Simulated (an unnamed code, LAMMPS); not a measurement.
# Liquid methanol at 298 K (96 atoms) in motion, part 2 of 3

Wanted: a short trajectory of liquid methanol at 298 K (96 atoms) with its pair distributions.

unnamed code; Kohn-Sham DFT, LDA, PAW (set soft_2), plane waves.

The cell: 16 C, 16 O and 64 H. The network of contacts between molecules at the start is that of the classical potential that made the cell. The functional has no dispersion term. The density was typed from a rule of thumb and may lie off the real one at this temperature. The Brillouin zone is sampled at Γ only, in a cell whose shortest periodic width is 10 Å.

So far. Step 3 (Single point at the start): The r.m.s. force component of 0.82 eV/Å sets the starting point.

## (4) Dynamics at 298 K

A Langevin thermostat couples each atom to a heat bath, at the price of damped dynamics. The time step is 0.5 fs, short enough for the stretching of bonds to hydrogen.

Contents of input.yaml:

```yaml
crystal:
  lattice:
    - [10.24796, 0.0, 0.0]
    - [0.0, 10.24796, 0.0]
    - [0.0, 0.0, 10.24796]
  atoms:
    [... the 96 atom lines of step 3 ...]
kpoints:
  mp_grid: { grid: [1, 1, 1] }
hamiltonian:
  xc: lda
scf:
  occupations: { method: fermi_dirac, width: 0.05 }
output:
  forces: true
md:
  timestep: 0.5
  n_steps: 934
  ensemble: nvt_langevin
  temperature: 298
  initial_velocities: maxwell_boltzmann
  seed: 5768
```

On the command line:

```bash
dft run input.yaml --threads 4 --pin off --max-ram 8192MiB --backend cpu --events-out ev --progress --plain --runs-dir out
```

Numbers of over 12 decimals in the logs are rounded to 6 here.

The program printed:

```text
Warning: md: disabling space-group detection — thermal motion breaks the input geometry's symmetry, so no spatial operation reduces the k-mesh or symmetrises the density; time reversal is kept, so that k and −k are solved as one point where they differ and the mesh holds both, and exact exchange and, on two spinor components, a DFT+U term hold to it where the run has them: [...]
[...]
Crystal: 96 atoms, lattice volume = 1076.248 Å³
Basis set: ecut = 420 eV, 21079 PW (Γ)
Bands: 208, of which v1, the nominal top of the filled ones, is band 112 counted from 1 (111 counted from 0)
Symmetry: 1 space group operations
k-points: 1
[...]
SCF iter   1: F=—  HF=-13767.506064 eV  |F-HF|=—  |Δ(HF+E_count)|=         —  Δρ=8.63e-3  dr2=5.09e-1  ethr=1.77e-3  ⟨swp⟩=6.0  Hψ=968  notcnv=0  defer=35
[...]
SCF iter   9: F=-13767.333475 eV  HF=-13767.333475 eV  |F-HF|=3.82e-8  |Δ(HF+E_count)|=   7.20e-7  Δρ=2.70e-6  dr2=8.20e-8  ethr=4.29e-11  ⟨swp⟩=5.0  Hψ=566  notcnv=0
SCF 1 converged in 9 iterations: F = -13767.333475 eV  dr2 = 8.20e-8
[...]
md step     0: t =     0.00 fs  T =   294.9 K  F+E_penalty+E_count = -13767.33347546 eV  E_kin = 3.659351 eV  (9 SCF iters)
[... from here on, the SCF cycles and remarks between the steps are left out ...]
md step     1: t =     0.50 fs  T =   297.1 K  F+E_penalty+E_count = -13767.34548756 eV  E_kin = 3.687152 eV  (8 SCF iters)
md step     2: t =     1.00 fs  T =   295.3 K  F+E_penalty+E_count = -13767.32875920 eV  E_kin = 3.664453 eV  (8 SCF iters)
md step     3: t =     1.50 fs  T =   296.1 K  F+E_penalty+E_count = -13767.30526746 eV  E_kin = 3.673957 eV  (8 SCF iters)
md step     4: t =     2.00 fs  T =   295.1 K  F+E_penalty+E_count = -13767.29195233 eV  E_kin = 3.662394 eV  (8 SCF iters)
md step     5: t =     2.50 fs  T =   296.7 K  F+E_penalty+E_count = -13767.30142307 eV  E_kin = 3.681376 eV  (5 SCF iters)
md step     6: t =     3.00 fs  T =   305.8 K  F+E_penalty+E_count = -13767.33893095 eV  E_kin = 3.794208 eV  (6 SCF iters)
md step     7: t =     3.50 fs  T =   313.1 K  F+E_penalty+E_count = -13767.39548152 eV  E_kin = 3.885282 eV  (6 SCF iters)
md step     8: t =     4.00 fs  T =   316.1 K  F+E_penalty+E_count = -13767.44912165 eV  E_kin = 3.922733 eV  (6 SCF iters)
md step     9: t =     4.50 fs  T =   316.4 K  F+E_penalty+E_count = -13767.47839992 eV  E_kin = 3.925599 eV  (5 SCF iters)
md step    10: t =     5.00 fs  T =   317.0 K  F+E_penalty+E_count = -13767.48624533 eV  E_kin = 3.933034 eV  (8 SCF iters)
md step    11: t =     5.50 fs  T =   318.6 K  F+E_penalty+E_count = -13767.49054352 eV  E_kin = 3.953528 eV  (6 SCF iters)
md step    12: t =     6.00 fs  T =   319.4 K  F+E_penalty+E_count = -13767.50074945 eV  E_kin = 3.963457 eV  (6 SCF iters)
md step    13: t =     6.50 fs  T =   322.7 K  F+E_penalty+E_count = -13767.52530642 eV  E_kin = 4.004510 eV  (6 SCF iters)
md step    14: t =     7.00 fs  T =   332.0 K  F+E_penalty+E_count = -13767.56623027 eV  E_kin = 4.119328 eV  (5 SCF iters)
md step    15: t =     7.50 fs  T =   338.4 K  F+E_penalty+E_count = -13767.61667009 eV  E_kin = 4.199395 eV  (5 SCF iters)
md step    16: t =     8.00 fs  T =   342.6 K  F+E_penalty+E_count = -13767.67382620 eV  E_kin = 4.251038 eV  (6 SCF iters)
md step    17: t =     8.50 fs  T =   343.4 K  F+E_penalty+E_count = -13767.72383643 eV  E_kin = 4.261481 eV  (6 SCF iters)
md step    18: t =     9.00 fs  T =   344.9 K  F+E_penalty+E_count = -13767.73986795 eV  E_kin = 4.279819 eV  (6 SCF iters)
md step    19: t =     9.50 fs  T =   346.4 K  F+E_penalty+E_count = -13767.70007705 eV  E_kin = 4.298400 eV  (6 SCF iters)
md step    20: t =    10.00 fs  T =   332.4 K  F+E_penalty+E_count = -13767.59981347 eV  E_kin = 4.125281 eV  (8 SCF iters)
md step    21: t =    10.50 fs  T =   326.2 K  F+E_penalty+E_count = -13767.46741379 eV  E_kin = 4.047888 eV  (6 SCF iters)
md step    22: t =    11.00 fs  T =   317.2 K  F+E_penalty+E_count = -13767.33564741 eV  E_kin = 3.936641 eV  (5 SCF iters)
md step    23: t =    11.50 fs  T =   311.6 K  F+E_penalty+E_count = -13767.23556519 eV  E_kin = 3.867055 eV  (6 SCF iters)
[...]
md step   927: t =   463.50 fs  T =   302.4 K  F+E_penalty+E_count = -13769.15298980 eV  E_kin = 3.751978 eV  (5 SCF iters)
md step   928: t =   464.00 fs  T =   292.9 K  F+E_penalty+E_count = -13769.07897519 eV  E_kin = 3.634511 eV  (5 SCF iters)
md step   929: t =   464.50 fs  T =   287.7 K  F+E_penalty+E_count = -13769.04368759 eV  E_kin = 3.570430 eV  (5 SCF iters)
md step   930: t =   465.00 fs  T =   283.1 K  F+E_penalty+E_count = -13769.05516973 eV  E_kin = 3.512417 eV  (7 SCF iters)
md step   931: t =   465.50 fs  T =   291.2 K  F+E_penalty+E_count = -13769.11963515 eV  E_kin = 3.613990 eV  (5 SCF iters)
md step   932: t =   466.00 fs  T =   302.2 K  F+E_penalty+E_count = -13769.23256603 eV  E_kin = 3.750265 eV  (5 SCF iters)
md step   933: t =   466.50 fs  T =   307.3 K  F+E_penalty+E_count = -13769.35900851 eV  E_kin = 3.813088 eV  (5 SCF iters)
md step   934: t =   467.00 fs  T =   312.8 K  F+E_penalty+E_count = -13769.47318304 eV  E_kin = 3.881394 eV  (7 SCF iters)
SCF converged after 7 iterations
Free energy (F): -13769.473183 eV
[...]
Internal energy: -13769.473183 eV  (E = F + TS)
E sigma→0 (E₀):  -13769.473183 eV
Fermi energy:    0.090190 eV
[...]
--- Forces (eV/Å), atoms counted from 1 ---
  atom   1  C     -0.14000226    -1.40554696    -1.53408121
  atom   2  O     -1.74048916     1.93483225     0.65440803
  atom   3  H      0.95375734    -0.44396881     0.30046632
  atom   4  H     -0.01783920     0.06060525     0.56753768
  atom   5  H      0.64035396     0.34979618     0.21091785
  atom   6  H      0.33455680    -0.40979092    -0.59261439
  atom   7  C     -0.80976607     1.45555145    -1.26369170
  atom   8  O      0.33588222     0.75662411    -1.47364264
  atom   9  H      0.30145390    -0.51687898     0.96308738
  atom  10  H     -0.52260854    -0.09001458     0.34983132
  atom  11  H      0.52675423     0.07649469    -0.14780849
  atom  12  H      0.42355543    -1.67508960     1.89308334
  atom  13  C      0.73801486    -1.69314877    -0.27207135
  atom  14  O     -1.12064585     0.81276727    -0.21527501
[...]
atom  95  H      0.74842708     0.05952994     0.73840934
  atom  96  H     -0.92789901     0.58301773     0.65733657
  max |Σ_I F_I| component: 2.24e-4 eV/Å
--- MD trajectory: 934 steps, t = 0.0 → 467.0 fs ---
  final state: T = 312.8 K   F+E_penalty+E_count = -13769.47318304 eV   E_kin = 3.881394 eV
```

The job ended after 34 min (4 threads of Arm Neoverse V2, shared host; peak memory 0.98 GiB; 2.1 h of CPU time).

The program notes that it switched symmetry off.

Rows from the run:

| time (fs) | T (K) | potential (meV/atom) |
| --- | --- | --- |
| 0.0 | 295 | 0.0 |
| 31.0 | 338 | -6.1 |
| 62.5 | 342 | -11.7 |
| 93.5 | 335 | -14.5 |
| 124.5 | 273 | -8.5 |
| 155.5 | 326 | -15.9 |
| 187.0 | 288 | -20.4 |
| 218.0 | 268 | -20.4 |
| 249.0 | 279 | -24.5 |
| 280.0 | 279 | -22.2 |
| 311.5 | 285 | -24.2 |
| 342.5 | 315 | -24.2 |
| 373.5 | 294 | -19.3 |
| 404.5 | 284 | -24.6 |
| 436.0 | 254 | -19.8 |
| 467.0 | 313 | -22.3 |

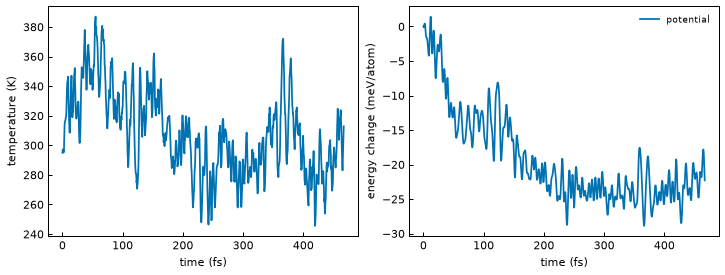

Temperature and energies against time.

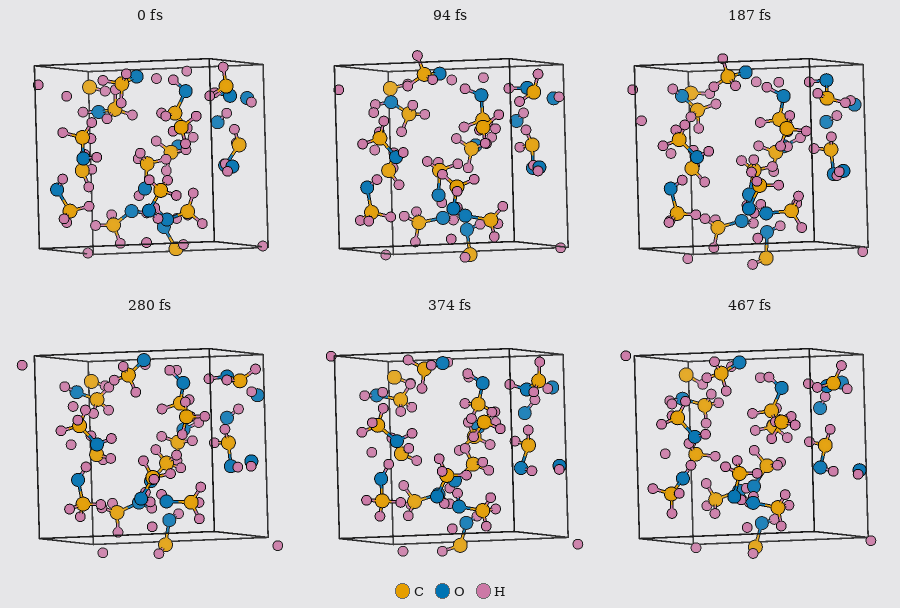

6 frames of the run. Bonds to atoms that aren't drawn are left out.

Mean square displacement from the first frame to the last: C 1.0 Å², O 1.00 Å², H 2.4 Å².

The mean square displacement by time lag:

| time lag (fs) | C (Å²) | H (Å²) | O (Å²) |
| --- | --- | --- | --- |
| 0.5 | 1.7e-5 | 1.8e-4 | 1.4e-5 |
| 29.5 | 0.0292 | 0.102 | 0.0321 |
| 49.0 | 0.0732 | 0.226 | 0.0770 |
| 78.0 | 0.156 | 0.450 | 0.160 |
| 107.0 | 0.245 | 0.673 | 0.252 |
| 126.5 | 0.303 | 0.798 | 0.314 |
| 155.5 | 0.384 | 0.976 | 0.403 |
| 184.5 | 0.463 | 1.13 | 0.483 |
| 204.0 | 0.517 | 1.24 | 0.531 |
| 233.5 | 0.602 | 1.39 | 0.593 |

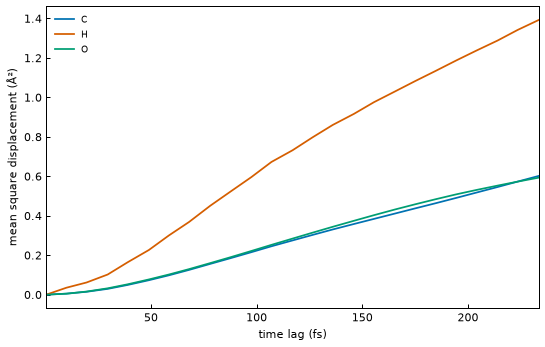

Mean square displacement against time lag.

The drift taken off is the plain mean over atoms, not the centre of mass, so with hydrogen in the cell the heavy atoms' values at short lags are too large.

Over the second half of 467 fs the temperature averages 294 K with swings of 22 K r.m.s. From first frame to last H has the largest mean square displacement, 2.4 Å² at the end; the farthest move is 3.06 Å. The run spans 0.47 ps, too short for its means to be equilibrium values.

## (5) Distances and neighbours late in the run

The g(r) is a mean over the second half; what follows it is taken at the last frame.

Bonds before and after, by the cutoffs listed below:

| pair | bonds before | bonds after | mean before (Å) | mean after (Å) | spread before (Å) | spread after (Å) |
| --- | --- | --- | --- | --- | --- | --- |
| H-C | 48 | 48 | 1.097 | 1.108 | 0.030 | 0.024 |
| H-O | 16 | 16 | 0.991 | 1.017 | 0.015 | 0.040 |
| C-O | 16 | 16 | 1.421 | 1.408 | 0.025 | 0.029 |

Density 0.791 g/cm³, 11.21 Å³ an atom.

Mean of 13 frames. Pair distribution functions g(r), in bins of 0.2 Å:

| r (Å) | total | H-H | H-C | H-O | C-C | C-O | O-O |
| --- | --- | --- | --- | --- | --- | --- | --- |
| 0.90 | 0.41 | 0.00 | 0.00 | 1.86 | 0.00 | 0.00 | 0.00 |
| 1.10 | 4.63 | 0.00 | 16.30 | 4.56 | 0.00 | 0.00 | 0.00 |
| 1.30 | 0.37 | 0.00 | 0.04 | 0.25 | 0.00 | 5.50 | 0.00 |
| 1.50 | 0.75 | 0.00 | 0.00 | 1.39 | 0.00 | 8.00 | 0.00 |
| 1.70 | 1.00 | 1.77 | 0.00 | 0.97 | 0.00 | 0.00 | 0.00 |
| 1.90 | 1.06 | 1.58 | 1.08 | 0.53 | 0.00 | 0.00 | 0.00 |
| 2.10 | 1.45 | 0.81 | 0.66 | 4.24 | 0.00 | 0.00 | 0.00 |
| 2.30 | 0.64 | 1.19 | 0.30 | 0.19 | 0.00 | 0.00 | 0.23 |
| 2.50 | 0.83 | 1.14 | 0.54 | 0.30 | 0.00 | 0.00 | 4.89 |
| 2.70 | 0.81 | 1.08 | 0.69 | 0.47 | 0.00 | 0.00 | 2.78 |
| 2.90 | 0.87 | 1.15 | 0.75 | 0.71 | 0.00 | 0.47 | 0.16 |
| 3.10 | 0.86 | 0.78 | 1.05 | 0.84 | 0.13 | 1.66 | 0.00 |
| 3.30 | 0.91 | 0.79 | 0.99 | 0.88 | 0.80 | 2.25 | 0.00 |
| 3.50 | 0.96 | 0.92 | 0.94 | 1.03 | 1.56 | 1.31 | 0.06 |
| 3.70 | 0.98 | 0.96 | 1.01 | 0.94 | 1.93 | 0.92 | 0.41 |
| 3.90 | 1.00 | 0.99 | 1.07 | 0.99 | 1.84 | 0.54 | 0.56 |
| 4.10 | 1.02 | 0.99 | 1.02 | 1.11 | 1.76 | 0.54 | 0.95 |
| 4.30 | 1.04 | 1.01 | 1.15 | 1.12 | 1.30 | 0.55 | 0.87 |
| 4.50 | 1.06 | 1.08 | 1.17 | 0.97 | 1.33 | 0.88 | 0.88 |
| 4.70 | 1.01 | 1.04 | 1.05 | 0.93 | 0.81 | 1.14 | 0.85 |
| 4.90 | 0.97 | 0.97 | 0.98 | 0.92 | 0.67 | 1.18 | 1.12 |

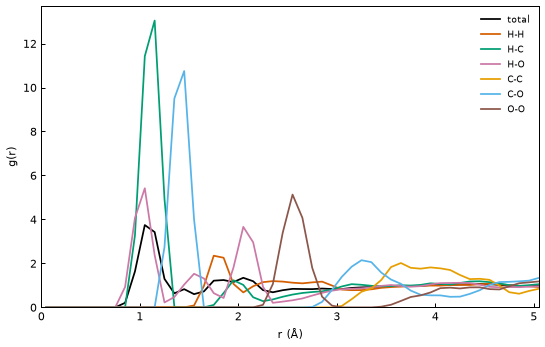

Pair distribution functions, lightly smoothed.

Bonds by pair of elements; cutoffs follow the first minimum of g(r), held within bounds set by covalent radii, and pairs that aren't listed don't count as bonded:

| pair A-B | cutoff (Å) | bonds | mean length (Å) | spread (Å) | shortest (Å) | B about A | A about B |
| --- | --- | --- | --- | --- | --- | --- | --- |
| H-C | 1.34 | 48 | 1.11 | 0.024 | 1.07 | 0.75 | 3 |
| H-O | 1.21 | 16 | 1.02 | 0.04 | 0.948 | 0.25 | 1 |
| C-O | 1.73 | 16 | 1.41 | 0.029 | 1.34 | 1 | 1 |

How many atoms have how many bonded neighbours:

| element | mean | 1 | 2 | 4 |
| --- | --- | --- | --- | --- |
| C | 4 | 0 | 0 | 16 |
| H | 1 | 64 | 0 | 0 |
| O | 2 | 0 | 16 | 0 |

Bond angles, per cent of each kind in bins of 5°:

| angle (°) | H-C-H | H-C-O | C-O-H |
| --- | --- | --- | --- |
| 95–100 | 2.1 | 2.1 | 0.0 |
| 100–105 | 22.9 | 8.3 | 25.0 |
| 105–110 | 45.8 | 33.3 | 31.2 |
| 110–115 | 25.0 | 33.3 | 37.5 |
| 115–120 | 4.2 | 14.6 | 0.0 |
| 120–125 | 0.0 | 8.3 | 6.2 |

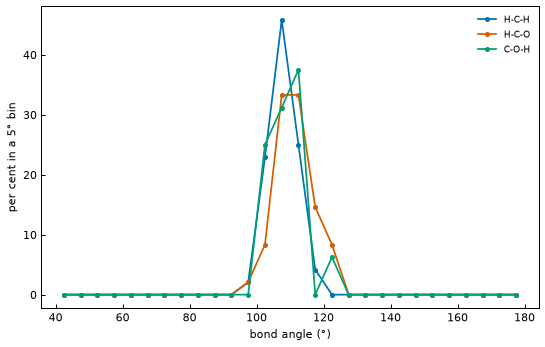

Distributions of the most common bond angles.

Bond angles (no mean is given where the spread exceeds 20°):

| angle | count | mean (°) | spread (°) |
| --- | --- | --- | --- |
| H-C-H | 48 | 108 | 4.1 |
| H-C-O | 48 | 111 | 4.9 |
| C-O-H | 16 | 109 | 5.1 |

For some of the pairs, g(r) has its first main peak near 1.8 Å (H-H), 1.1 Å (H-C), 1.0 Å (H-O), 1.4 Å (C-O) and 2.6 Å (O-O). By these cutoffs all C atoms have 4, all H atoms have 1 and all O atoms have 2 bonded neighbours. The H-C-H angle averages 108° with a spread of 4°.

(Continued in part 3 of 3.)

[Logs are printed without paths, hosts, clocks, repeated set-up lines and the standing remarks that a program may print on its own settings, such as how far it seeks lower states.]

[Hosts, paths, dates, database ids (printed as entryN), source tags and the programs' standing remarks are cut or masked in the printed files.]
